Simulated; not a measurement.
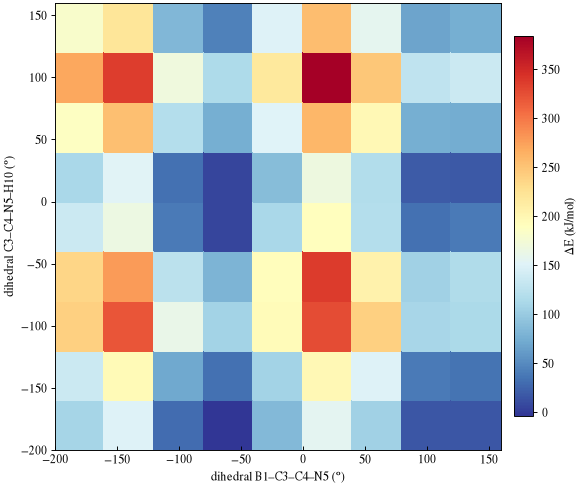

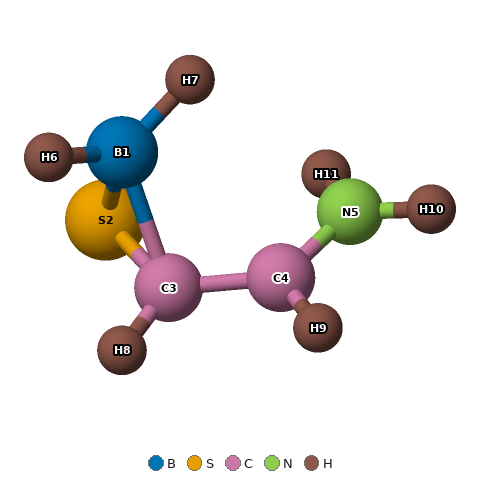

Energy landscape of C₂H₆BNS. The first coordinate is: dihedral B1–C3–C4–N5; the second: dihedral C3–C4–N5–H10. Nothing is relaxed (all other coordinates rigid). The scan uses a 9 × 9 grid. Energies: kJ/mol, counted from the relaxed molecule at the same level. Energies and slopes of some neighbouring points disagree (a jump in structure or state, or too coarse a mesh). Method: RKS B3LYP-D4/def2-SVP.

In the figure: one coloured cell a grid point. The second picture is the structure at the lowest point.

Q: Summarise what can be read from the map.

A: The lowest grid point is at dihedral B1–C3–C4–N5 = −60°, dihedral C3–C4–N5–H10 = −180°, −4.3 kJ/mol from the relaxed molecule at the same level. Some other grid points that lie below all their computed neighbours, which need not make them true minima: dihedral B1–C3–C4–N5 = −60°, dihedral C3–C4–N5–H10 = 20° (10 kJ/mol higher); dihedral B1–C3–C4–N5 = 140°, dihedral C3–C4–N5–H10 = −180° (20 kJ/mol higher); dihedral B1–C3–C4–N5 = 140°, dihedral C3–C4–N5–H10 = 20° (21 kJ/mol higher). The highest grid point, dihedral B1–C3–C4–N5 = 20°, dihedral C3–C4–N5–H10 = 100°, lies 388 kJ/mol above the lowest.

The values on the grid:

```tsv
dihedral C3–C4–N5–H10 ↓, dihedral B1–C3–C4–N5 →	−180	−140	−100	−60	−20	20	60	100	140
140	181	221	83	44	149	256	157	67	75
100	270	337	169	115	218	384	248	127	135
60	187	255	119	76	152	260	198	75	73
20	112	153	34	6	87	167	117	19	17
−20	136	166	39	6	111	190	119	33	39
−60	237	278	124	80	192	337	206	105	116
−100	240	320	162	108	195	327	240	111	113
−140	136	196	70	33	108	198	149	39	34
−180	108	150	30	−4	85	156	106	16	16
```

The input of one point:

```yaml
crystal:
  periodic: [false, false, false]
  atoms:
    - { symbol: B, position_ang: [-0.213475, 1.405832, 0.943129] }
    - { symbol: S, position_ang: [-1.637982, 0.388443, 1.644327] }
    - { symbol: C, position_ang: [-0.243785, -0.344955, 0.780889] }
    - { symbol: C, position_ang: [-0.273559, -0.505076, -0.595508] }
    - { symbol: "N", position_ang: [-1.223633, -0.041676, -1.417931] }
    - { symbol: H, position_ang: [0.737066, 1.686536, 1.636426] }
    - { symbol: H, position_ang: [-0.448147, 2.075059, -0.038072] }
    - { symbol: H, position_ang: [0.535851, -0.854125, 1.358196] }
    - { symbol: H, position_ang: [0.536845, -1.064729, -1.07166] }
    - { symbol: H, position_ang: [-1.170575, -0.202451, -2.415232] }
    - { symbol: H, position_ang: [-2.095923, 0.321164, -1.050591] }
basis:
  gaussian: { orbitals: def2-SVP }
hamiltonian:
  xc: { name: B3LYP }
  dispersion: d4
output:
  forces: true
```

Each point was launched as `dft run input.yaml --threads 1 --pin off --max-ram 2560MiB --backend cpu --events-out ev --progress --plain --runs-dir out`. Time for the 81 points that were run: 9 min on 1 thread of Intel(R) Xeon(R) Platinum 8259CL CPU @ 2.50GHz (Skylake/Cascade Lake), with other jobs on the host.
